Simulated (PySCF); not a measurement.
## Electronic structure of C₅H₆F₂O in real space

```xyz
14

F     2.1690   -0.9451   -0.6101
C     1.4521    0.1755   -0.3221
C     0.9654    0.3646    1.0798
C     0.0037    0.0034   -0.0105
C    -0.8733   -1.2282   -0.1498
O    -1.9304   -0.4045   -0.6748
C    -1.1917    0.7719   -0.5342
F    -1.7407    1.6213    0.3912
H     1.8016    1.0102   -0.9180
H     1.2027   -0.4055    1.7979
H     0.9361    1.3652    1.4819
H    -0.5394   -1.9695   -0.8788
H    -1.1610   -1.7145    0.7853
H    -1.0949    1.3548   -1.4601
```

Geometry: GFN2-xTB.

Computed with PySCF, PBE0/pcSseg-1, SCF density, gas phase, non-relativistic.

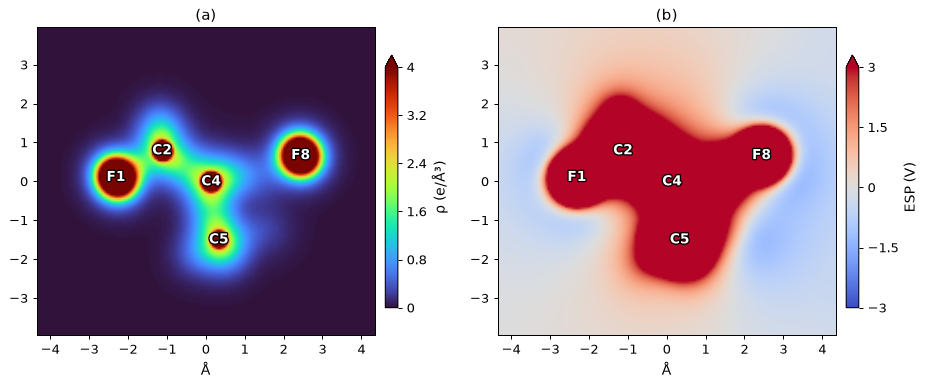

Figure 1. (a) total electron density; (b) molecular electrostatic potential on the plane of atoms F1, C2 and C4.

### Read the bonding off the picture.

The section cuts through F and C sites.
C–F (1.36 Å): the density is about 2.2 e/Å³ at the midpoint, with its minimum of 1.7 e/Å³ about 0.5 Å from C.
C–C (1.49 Å): ρ at the midpoint is about 1.7 e/Å³.
In this plane, outside the dense part of the molecule, the potential is most negative (−1.2 V) near O6, which lies off the plane.

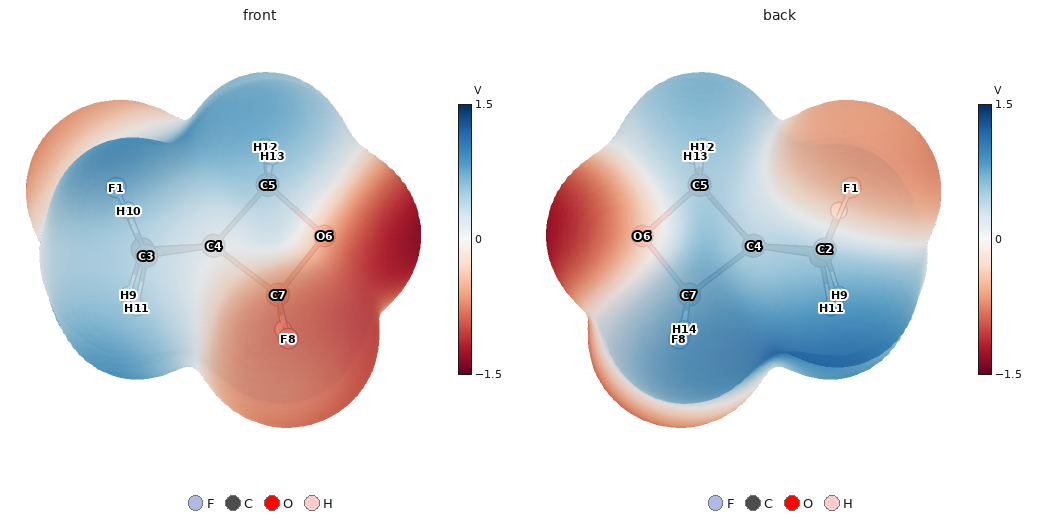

Figure 2. The molecular electrostatic potential painted on the density surface at 0.001 e/bohr³, seen from the front and from behind; red is negative and blue positive.

### Which sites attract a positive test charge, and which a negative one?

A positive charge is drawn to the negative regions and a negative charge to the positive ones. The most negative region (about −1.3 V) lies over O6, the most positive (about +1.2 V) over C2, C3, C7 and H9. O6 is a likely acceptor of a hydrogen bond.

### What dipole moment does the calculation give?

Its dipole moment is 1.67 D.

Run time: the PBE0/pcSseg-1 NMR shielding run behind this (14 atoms in its input) needed 49 s of wall time on one thread (processor not recorded).
